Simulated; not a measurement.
# I(V) of Fe(100) / 5 layers MgO / Fe(100), part 2 of 3

How does Fe(100) / 5 layers MgO / Fe(100) conduct as the bias rises, and where does the voltage fall?

unnamed code; plane-wave DFT, PBE+D3(BJ), PAW files, collinear spin; relaxation of a short slab with its lowest layers held; PAW set soft_1 (the session's first sound run).

So far. Step 2 (Relaxation of a short slab): The largest force component on a free atom ends at 0.029 eV/Å, under the tolerance of 0.03, after 18 steps.

### Step 3. Current against voltage

This step: plane-wave DFT, PBE, PAW files, collinear spin; density and current solved under bias between two reservoirs (Landauer), middle relaxed in a short slab, bulk layers laid on; PAW set soft_1.

System of this step: Fe(100) / 5 layers MgO / Fe(100). The cell holds 41 atoms: 31 Fe, 5 O and 5 Mg. Cell: a = 2.866 Å, b = 2.866 Å, c = 68.162 Å, α = 90.0°, β = 90.0°, γ = 90.0°. It derives from MgO and Fe. Regions: left lead, 16 atoms (16 Fe); barrier, 10 atoms (5 O and 5 Mg); right lead, 15 atoms (15 Fe). Vacuum lies along c.

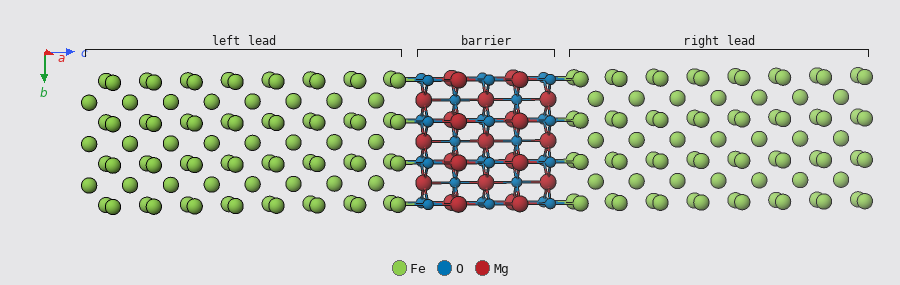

The cell of this step (iron green, oxygen blue, magnesium red). 1×3×1 cells are drawn. Some periodic images of atoms are drawn too.

The input, input.yaml:

```yaml
crystal:
  lattice:
    - [2.8665, 0.0, 0.0]
    - [0.0, 2.8665, 0.0]
    - [0.0, 0.0, 68.1622706717]
  atoms:
    - { symbol: Fe, position: [0.5, 0.5, 0.1026961093], spin: 3.0 }
    - { symbol: Fe, position: [0.0, 0.0, 0.1237231377], spin: 3.0 }
    - { symbol: Fe, position: [0.5, 0.5, 0.1447501661], spin: 3.0 }
    - { symbol: Fe, position: [0.0, 0.0, 0.1657771945], spin: 3.0 }
    - { symbol: Fe, position: [0.5, 0.5, 0.1868042228], spin: 3.0 }
    - { symbol: Fe, position: [0.0, 0.0, 0.2078312512], spin: 3.0 }
    - { symbol: Fe, position: [0.5, 0.5, 0.2288582796], spin: 3.0 }
    - { symbol: Fe, position: [0.0, 0.0, 0.249885308], spin: 3.0 }
    - { symbol: Fe, position: [0.5, 0.5, 0.2709123364], spin: 3.0 }
    - { symbol: Fe, position: [0.0, 0.0, 0.2919393648], spin: 3.0 }
    - { symbol: Fe, position: [0.5, 0.5, 0.3129663931], spin: 3.0 }
    - { symbol: Fe, position: [0.0, 0.0, 0.3339934215], spin: 3.0 }
    - { symbol: Fe, position: [0.5, 0.5, 0.3550204499], spin: 3.0 }
    - { symbol: Fe, position: [0.0, 0.0, 0.3760474783], spin: 3.0 }
    - { symbol: Fe, position: [0.5, 0.5, 0.3979899715], spin: 3.0 }
    - { symbol: Fe, position: [0.0, 0.0, 0.4169491718], spin: 3.0 }
    - { symbol: O, position: [0.0, 0.0, 0.4480356882] }
    - { symbol: Mg, position: [0.5, 0.5, 0.4469610515] }
    - { symbol: O, position: [0.5, 0.5, 0.4792368254] }
    - { symbol: Mg, position: [0.0, 0.0, 0.479367517] }
    - { symbol: O, position: [0.0, 0.0, 0.5109231469] }
    - { symbol: Mg, position: [0.5, 0.5, 0.5109114727] }
    - { symbol: O, position: [0.5, 0.5, 0.5426096381] }
    - { symbol: Mg, position: [0.0, 0.0, 0.5424564575] }
    - { symbol: O, position: [0.0, 0.0, 0.5738078105] }
    - { symbol: Mg, position: [0.5, 0.5, 0.5748557282] }
    - { symbol: Fe, position: [0.0, 0.0, 0.6048701594], spin: 3.0 }
    - { symbol: Fe, position: [0.5, 0.5, 0.6239525217], spin: 3.0 }
    - { symbol: Fe, position: [0.0, 0.0, 0.6449795501], spin: 3.0 }
    - { symbol: Fe, position: [0.5, 0.5, 0.6660065785], spin: 3.0 }
    - { symbol: Fe, position: [0.0, 0.0, 0.6870336069], spin: 3.0 }
    - { symbol: Fe, position: [0.5, 0.5, 0.7080606352], spin: 3.0 }
    - { symbol: Fe, position: [0.0, 0.0, 0.7290876636], spin: 3.0 }
    - { symbol: Fe, position: [0.5, 0.5, 0.750114692], spin: 3.0 }
    - { symbol: Fe, position: [0.0, 0.0, 0.7711417204], spin: 3.0 }
    - { symbol: Fe, position: [0.5, 0.5, 0.7921687488], spin: 3.0 }
    - { symbol: Fe, position: [0.0, 0.0, 0.8131957772], spin: 3.0 }
    - { symbol: Fe, position: [0.5, 0.5, 0.8342228055], spin: 3.0 }
    - { symbol: Fe, position: [0.0, 0.0, 0.8552498339], spin: 3.0 }
    - { symbol: Fe, position: [0.5, 0.5, 0.8762768623], spin: 3.0 }
    - { symbol: Fe, position: [0.0, 0.0, 0.8973038907], spin: 3.0 }
magnetization:
  spin_polarized: true
kpoints:
  mp_grid: { grid: [7, 7, 1] }
hamiltonian:
  xc: pbe
  pseudopotentials: { kind: paw, paw: { folder: soft_1 } }
scf:
  occupations: { method: fermi_dirac, width: 0.1 }
  max_iter: 80
output:
  current_voltage:
    leads: [[5, 7], [34, 36]]
    bias: [0.25, 0.5, 1.0]
    kmesh: [18, 18]
    de: 0.036
    electrode_ends: [15, 26]
  write_potential: true
  write_density: true
  volumetric_format: npy
  elf: true
```

On the command line:

```console
$ dft run input.yaml --threads 4 --pin off --max-ram 15360MiB --backend cpu --events-out ev --progress --plain --runs-dir out
```

Numbers of over 12 decimals in the logs are rounded to 6 here.

The log of the run:

```text
[...]
Crystal: 41 atoms, lattice volume = 560.077 Å³
Basis set: ecut = 420 eV, 10911 PW (Γ)
Bands: 402, of which v1, the nominal top of the filled ones, is band 288 counted from 1 (287 counted from 0)
Symmetry: 8 space group operations
[...]
k-points: 10 of 49
[...]
Starting moments: Σ|m| = 93 μB on 31 of 41 sites
[...]
SCF iter   1: F=—  HF=-151367.037976 eV  |F-HF|=—  |Δ(HF+E_count)|=         —  Δρ=8.39e-2 (↑8.39e-2 ↓5.75e-2)  dr2=1.31e2  dr2_m=1.15e1  M=72.784 μB ∫|m|=73.982 μB  β_m=0.30  ethr=3.10e-3  ⟨swp⟩=6.7  Hψ=32133  notcnv=0  defer=534
[...]
SCF iter  16: F=-151360.694328 eV  HF=-151360.694328 eV  |F-HF|=4.89e-8  |Δ(HF+E_count)|=   6.35e-8  Δρ=1.21e-6 (↑1.21e-6 ↓9.29e-7)  dr2=5.69e-8  dr2_m=1.77e-9  M=73.010 μB ∫|m|=76.741 μB  ethr=1.18e-11  ⟨swp⟩=13.2  Hψ=50468  notcnv=0
SCF 1 converged in 16 iterations: F = -151360.694328 eV  dr2 = 5.69e-8
[...]
bias +0 V, iteration  1: dr2 2.77e-1 eV, mean Fermi level 12.7350 eV
bias +0 V, iteration  2: dr2 1.54e-1 eV, mean Fermi level 12.7374 eV
bias +0 V, iteration  3: dr2 3.99e-3 eV, mean Fermi level 12.7328 eV
bias +0 V, iteration  4: dr2 8.48e-4 eV, mean Fermi level 12.7376 eV
bias +0 V, iteration  5: dr2 2.25e-3 eV, mean Fermi level 12.7359 eV
bias +0 V, iteration  6: dr2 8.81e-4 eV, mean Fermi level 12.7366 eV
bias +0 V, iteration  7: dr2 1.15e-3 eV, mean Fermi level 12.7366 eV
bias +0 V, iteration  8: dr2 2.78e-4 eV, mean Fermi level 12.7372 eV
bias +0 V, iteration  9: dr2 1.78e-4 eV, mean Fermi level 12.7368 eV
bias +0 V, iteration 10: dr2 1.60e-4 eV, mean Fermi level 12.7370 eV
bias +0 V, iteration 11: dr2 8.05e-5 eV, mean Fermi level 12.7372 eV
bias +0 V, iteration 12: dr2 6.33e-5 eV, mean Fermi level 12.7371 eV
bias +0 V, iteration 13: dr2 6.10e-6 eV, mean Fermi level 12.7369 eV
bias +0 V, iteration 14: dr2 2.40e-6 eV, mean Fermi level 12.7371 eV
bias +0 V, iteration 15: dr2 4.49e-6 eV, mean Fermi level 12.7370 eV
bias +0 V, iteration 16: dr2 1.16e-6 eV, mean Fermi level 12.7370 eV
bias +0 V, iteration 17: dr2 5.10e-7 eV, mean Fermi level 12.7371 eV
bias +0 V, iteration 18: dr2 1.15e-7 eV, mean Fermi level 12.7370 eV
bias +0 V, iteration 19: dr2 1.95e-8 eV, mean Fermi level 12.7371 eV
bias +0.25 V, iteration  1: dr2 4.35e2 eV, mean Fermi level 12.7388 eV
bias +0.25 V, iteration  2: dr2 8.95e1 eV, mean Fermi level 12.7296 eV
bias +0.25 V, iteration  3: dr2 3.49e-1 eV, mean Fermi level 12.7323 eV
bias +0.25 V, iteration  4: dr2 1.41e0 eV, mean Fermi level 12.7380 eV
bias +0.25 V, iteration  5: dr2 5.38e-1 eV, mean Fermi level 12.7270 eV
bias +0.25 V, iteration  6: dr2 3.74e-1 eV, mean Fermi level 12.7376 eV
bias +0.25 V, iteration  7: dr2 3.04e-1 eV, mean Fermi level 12.7282 eV
bias +0.25 V, iteration  8: dr2 1.70e-1 eV, mean Fermi level 12.7348 eV
bias +0.25 V, iteration  9: dr2 1.33e-2 eV, mean Fermi level 12.7336 eV
bias +0.25 V, iteration 10: dr2 4.03e-3 eV, mean Fermi level 12.7343 eV
bias +0.25 V, iteration 11: dr2 1.57e-3 eV, mean Fermi level 12.7341 eV
bias +0.25 V, iteration 12: dr2 1.54e-3 eV, mean Fermi level 12.7346 eV
bias +0.25 V, iteration 13: dr2 2.65e-3 eV, mean Fermi level 12.7343 eV
bias +0.25 V, iteration 14: dr2 1.96e-3 eV, mean Fermi level 12.7347 eV
bias +0.25 V, iteration 15: dr2 1.52e-4 eV, mean Fermi level 12.7343 eV
bias +0.25 V, iteration 16: dr2 2.22e-4 eV, mean Fermi level 12.7346 eV
bias +0.25 V, iteration 17: dr2 2.77e-4 eV, mean Fermi level 12.7343 eV
bias +0.25 V, iteration 18: dr2 9.93e-6 eV, mean Fermi level 12.7344 eV
bias +0.25 V, iteration 19: dr2 6.41e-6 eV, mean Fermi level 12.7344 eV
bias +0.25 V, iteration 20: dr2 6.38e-5 eV, mean Fermi level 12.7344 eV
bias +0.25 V, iteration 21: dr2 2.34e-5 eV, mean Fermi level 12.7344 eV
[...]
bias +0.5 V, iteration  1: dr2 4.02e-6 eV, mean Fermi level 12.7317 eV
bias +0.5 V, iteration  2: dr2 2.65e-7 eV, mean Fermi level 12.7317 eV
bias +0.5 V, iteration  3: dr2 1.58e-7 eV, mean Fermi level 12.7317 eV
bias +0.5 V, iteration  4: dr2 6.53e-8 eV, mean Fermi level 12.7317 eV
bias +1 V, iteration  1: dr2 3.22e-5 eV, mean Fermi level 12.7263 eV
bias +1 V, iteration  2: dr2 4.31e-6 eV, mean Fermi level 12.7262 eV
bias +1 V, iteration  3: dr2 4.87e-6 eV, mean Fermi level 12.7262 eV
bias +1 V, iteration  4: dr2 3.32e-7 eV, mean Fermi level 12.7262 eV
bias +1 V, iteration  5: dr2 4.59e-7 eV, mean Fermi level 12.7262 eV
bias +1 V, iteration  6: dr2 3.02e-7 eV, mean Fermi level 12.7261 eV
bias +1 V, iteration  7: dr2 3.87e-7 eV, mean Fermi level 12.7261 eV
bias +1 V, iteration  8: dr2 5.69e-8 eV, mean Fermi level 12.7261 eV
transmission: 528 of 5280 steps passed
transmission: 1056 of 5280 steps passed
[...]
transmission: 5610 of 5610 steps passed
[...]
SCF converged after 16 iterations
Magnetization: 73.0099 μB (324.5049 up, 251.4951 down)
Absolute magnetization: 76.7437 μB (∫|ρ↑−ρ↓|, with the PAW one-centre terms)
[...]
Per-site moments (μB) at R_I (Å): [(2.983762, 1.024016), (2.415269, 1.024016), (2.413594, 1.024016), (2.291962, 1.024015), (2.298316, 1.024015), (2.274138, 1.024016), (2.281446, 1.024016), (2.267332, 1.024016), (2.278124, 1.024016), (2.269974, 1.024015), (2.288177, 1.024015), (2.283909, 1.024016), (2.311193, 1.024016), (2.456220, 1.024016), (2.381321, 0.991585), (2.579749, 0.874058), (0.033183, 0.836651), (-0.0041672 [...]
Free energy (F): -151360.694328 eV
[...]
Internal energy: -151359.582395 eV  (E = F + TS)
E sigma→0 (E₀):  -151360.138361 eV
Entropy (-TS):   -1.111933 eV (-27.120 meV/atom)
Fermi energy:    12.731454 eV
[...]
--- Band table (eV; the first three rows and the last of 20) ---
  k-point 0 ↑: bands = [... 284 lower, 11.6137, 11.6164, 11.6312, 11.6312, 11.6485, 11.6570, 11.6586, 11.6853, ... 110 higher]
  k-point 1 ↑: bands = [... 284 lower, 11.4962, 11.4990, 11.5488, 11.5941, 11.6330, 11.6452, 11.6517, 11.6832, ... 110 higher]
  k-point 2 ↑: bands = [... 284 lower, 11.5260, 11.5264, 11.5288, 11.5779, 11.5850, 11.5868, 11.5880, 11.6310, ... 110 higher]
  k-point 9 ↓: bands = [... 284 lower, 14.6298, 14.6524, 14.6640, 14.6650, 14.6819, 14.6849, 14.6894, 14.6952, ... 110 higher]
--- Current–voltage curve ---
  leads      : [5, 7] from 7.00 to 25.63 and [34, 36] from 42.53 to 61.16 Å, reservoirs outside 18.86 and 49.31
  electrodes : end at 28.42 and 41.23 Å
  density    : 428 bands, filled at a thermal energy of 1.000e-1 eV; current at 300 K
  bias (V)   current (A)   every other point   every other energy   edges, levels   drop (V)   electrons moved   misfit (meV)   iterations
        +0      0.0000e0            0.0000e0             0.0000e0        0.0000e0     +0.000            0.00e0           45.7   19
     +0.25     4.8056e-9           4.9571e-9            4.8161e-9      7.2849e-10     +0.250           1.54e-3           45.9   26
      +0.5     9.1369e-9           9.5086e-9            9.2169e-9      2.9933e-10     +0.500           3.09e-3           46.0   4
        +1     1.5033e-8           1.5437e-8            1.5038e-8       2.2194e-9     +0.999           6.18e-3           45.9   8
  At 0 V the conductance is 2.0244e-8 S, 2.4637e11 S/m².
```

It took 1.7 h on 4 threads of Arm Neoverse V1, shared host; peak memory 8.1 GiB; 6.1 h of CPU time.

Reading the cycles: dr2 is the Hartree energy of the density residual (eV), the measure of convergence; HF is the Harris–Foulkes estimate of the energy, which meets the free energy F at convergence.

This step gave:

```yaml
free_energy: -151360.6943 eV
energy_at_zero_smearing: -151360.1384 eV
fermi_energy: 12.73 eV
magnetization: 73.01 μB
absolute_magnetization: 76.74 μB
conductance_at_0_v: 2.46e11 S/m²
conductance_at_0_v_per_cell: 2.61e-4 G₀
current_at_0p25_v: 4.81e-9 A
voltage_drop_at_0p25_v: 0.2499 V
current_at_0p5_v: 9.14e-9 A
voltage_drop_at_0p5_v: 0.4998 V
current_at_1_v: 1.50e-8 A
voltage_drop_at_1_v: 0.9994 V
cell_area: 8.217 Å²
i_v_at_the_lowest_positive_bias_per_cell: 2.48e-4 G₀
```

Cell area 8.217 Å². The current through one cell by bias:

```tsv
bias (V)	I (nA)	current ampere up (nA)	current_ampere down (nA)
0.000	0	0	0
0.250	4.81	4.79	0.0111
0.500	9.14	9.11	0.0250
1.000	15.0	15.0	0.0300
```

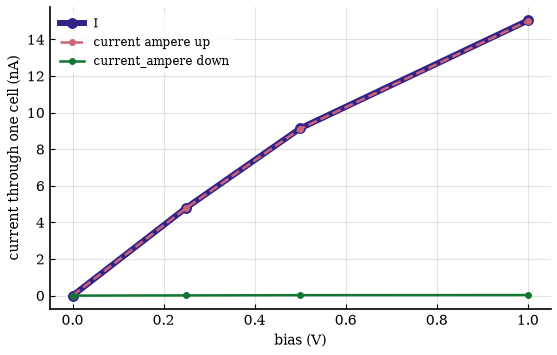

Current through one cell, plotted against bias.

Curves for up to five of the biases; the window between the two Fermi levels is ±V/2. Table of transmission per spin, zone mean, spin up by energy, zero at the mean Fermi level; read off at these points:

```tsv
energy (eV)	0 V	0.25 V	0.5 V	1 V
-0.60	-	-	-	1.5e-4
-0.40	-	-	1.8e-4	1.1e-4
-0.20	3.8e-4	3.7e-4	3.3e-4	2.0e-4
0.00	4.9e-4	4.5e-4	4.3e-4	3.7e-4
0.07	5.1e-4	4.9e-4	5.4e-4	4.4e-4
0.20	7.6e-4	5.6e-4	6.1e-4	5.6e-4
0.29	-	6.8e-4	6.4e-4	6.3e-4
0.40	-	-	4.8e-4	6.9e-4
0.43	-	-	9.4e-4	7.1e-4
0.54	-	-	8.8e-4	7.4e-4
0.60	-	-	-	6.6e-4
0.76	-	-	-	0.00114
```

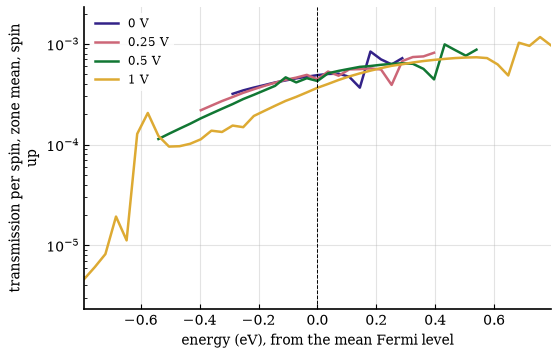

Transmission per spin, zone mean, spin up against energy.

Curves for up to five of the biases; the window between the two Fermi levels is ±V/2. Table of transmission per spin, zone mean, spin down by energy, zero at the mean Fermi level; read off at these points:

```tsv
energy (eV)	0 V	0.25 V	0.5 V	1 V
-0.70	-	-	-	1.1e-6
-0.60	-	-	-	9.8e-7
-0.50	-	-	3.9e-6	4.2e-6
-0.40	-	-	3.3e-6	6.6e-7
-0.30	-	2.6e-6	4.4e-6	6.9e-7
-0.25	2.4e-6	2.4e-6	8.8e-6	1.4e-6
-0.20	2.3e-6	2.2e-6	2.3e-6	3.7e-7
-0.10	2.0e-6	2.7e-6	4.9e-7	1.9e-7
0.00	3.8e-5	6.2e-7	1.5e-6	2.3e-7
0.04	4.8e-5	4.4e-7	3.5e-7	1.9e-7
0.10	7.9e-7	3.9e-7	2.8e-7	3.4e-7
0.20	2.1e-7	2.9e-7	1.7e-7	4.2e-7
0.30	-	7.5e-8	7.8e-8	4.0e-7
0.40	-	-	5.5e-8	4.5e-7
0.50	-	-	1.5e-7	8.9e-7
0.58	-	-	-	3.0e-5
0.60	-	-	-	2.5e-6
0.70	-	-	-	2.1e-7
```

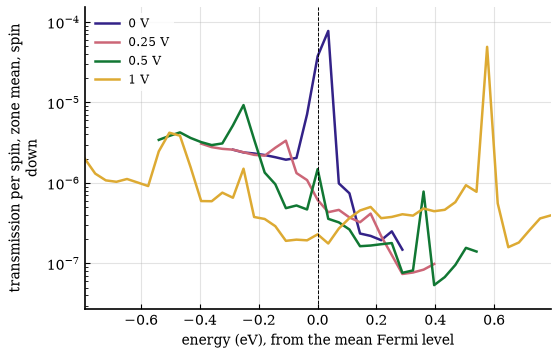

Transmission per spin, zone mean, spin down, plotted against energy.

Open channels of the leads at 0 V, zone mean against energy, zero at the Fermi level:

```tsv
energy (eV)	channels left up	channels_left down	channels right up	channels_right down
-0.288	2.19	1.19	2.19	1.23
-0.252	2.20	1.13	2.20	1.14
-0.216	2.17	1.10	2.17	1.10
-0.180	2.20	1.04	2.20	1.06
-0.144	2.18	1.03	2.18	1.03
-0.108	2.10	0.994	2.10	0.981
-0.072	2.07	0.969	2.04	0.969
-0.036	2.07	0.870	2.04	0.870
0.000	1.93	0.883	1.93	0.870
0.036	1.91	0.870	1.91	0.870
0.072	1.76	0.815	1.76	0.815
0.108	1.54	0.796	1.54	0.821
0.144	1.44	0.821	1.44	0.821
0.180	1.23	0.883	1.23	0.883
0.216	1.21	0.907	1.21	0.907
0.252	1.13	0.858	1.16	0.858
0.288	1.10	0.895	1.10	0.895
```

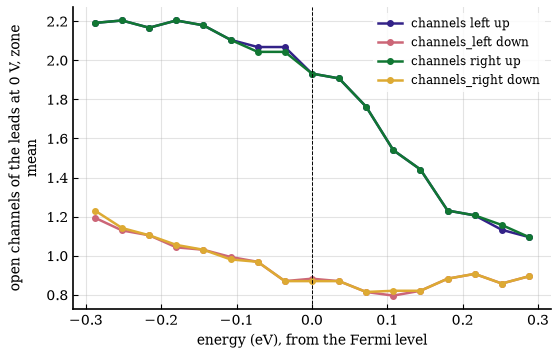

Open channels of the leads at 0 V, zone mean, plotted against energy.

The Hartree potential energy less that at 0 V, planar mean by z:

```tsv
z (Å)	0.25 V (eV)	0.5 V (eV)	1 V (eV)
0	-0.0028	-0.0056	-0.0101
5	0.112	0.225	0.450
10	0.122	0.245	0.489
15	0.122	0.244	0.489
20	0.122	0.245	0.489
25	0.122	0.245	0.489
30	0.105	0.210	0.419
35	-0.00572	-0.0115	-0.0235
40	-0.116	-0.232	-0.465
45	-0.128	-0.255	-0.511
50	-0.128	-0.255	-0.511
55	-0.128	-0.255	-0.511
60	-0.128	-0.256	-0.511
65	-0.0783	-0.157	-0.311
```

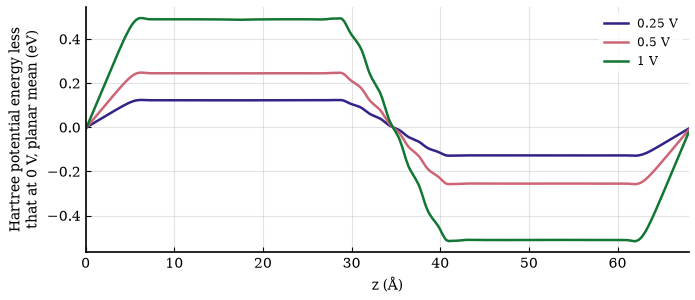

Hartree potential energy less that at 0 V, planar mean against z.

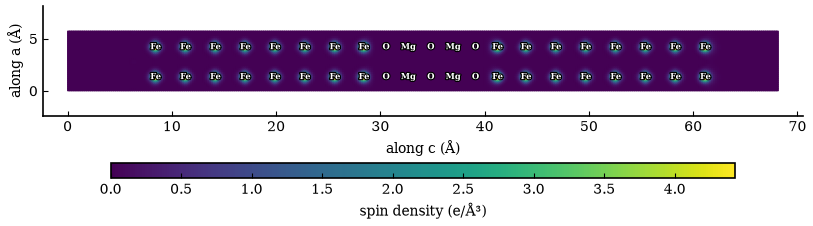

Spin density in the ca plane at fractional y = 0.000, with atoms of Fe and O and Mg within 0.2 Å of it. The map starts off the cell's origin, so that atoms lie inside it.

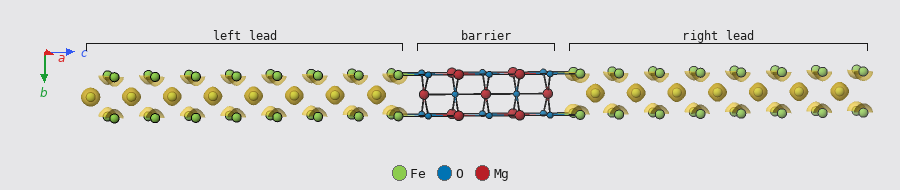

Surface of spin density = 0.68 e/Å³, which holds about 70 % of the integral of its size.

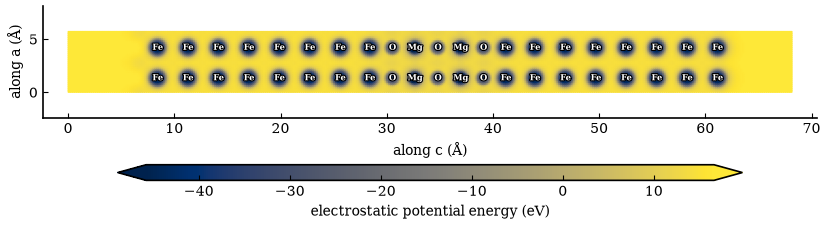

Electrostatic potential energy in the ca plane at fractional y = 0.000, with atoms of Fe and O and Mg within 0.2 Å of it. With pseudopotentials it is smooth inside the atoms' cores, unlike the true potential. The map starts off the cell's origin, so that atoms lie inside it.

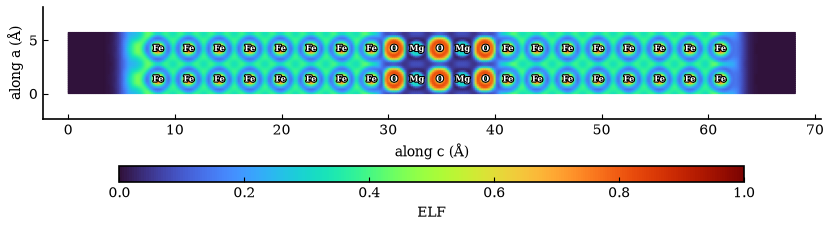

ELF in the ca plane at fractional y = 0.000, with atoms of Fe and O and Mg within 0.2 Å of it. It is the smooth field of the valence electrons, not physical close to the nuclei. The map starts off the cell's origin, so that atoms lie inside it.

The biased cycles converged, and the potential of a lead differs from one period to the next by at most 46 meV, within some hundredths of an eV as wanted.

By hand: at 1 V the transmission averages 1.9e-4 per spin between −V/2 and V/2, so I ≈ G0 T V = 7.748×10⁻⁵ S × 1.9e-4 × 1 V = 1.5e-8 A, against 1.5e-8 A from the program's sum.

### Step 4. Slope of the curve

This step: plane-wave DFT, PBE, PAW files, collinear spin; density and current solved under bias between two reservoirs (Landauer), differences of the sweep; PAW set soft_1.

The dI/dV by differences by bias:

```tsv
bias (V)	dI/dV by differences (G0 a cell)
0.125	2.5e-4
0.375	2.2e-4
0.750	1.5e-4
```

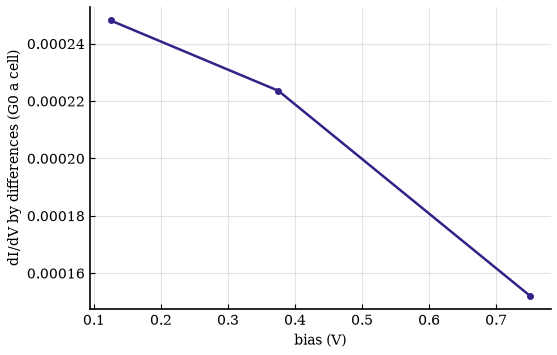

dI/dV by differences against bias.

(Part 2 of 3 ends here.)

[Logs are printed without paths, hosts, clocks, repeated set-up lines and the standing remarks that a program may print on its own settings, such as how far it seeks lower states.]

[Hosts, paths, dates, database ids (printed as entryN), source tags and the programs' standing remarks are cut or masked in the printed files.]
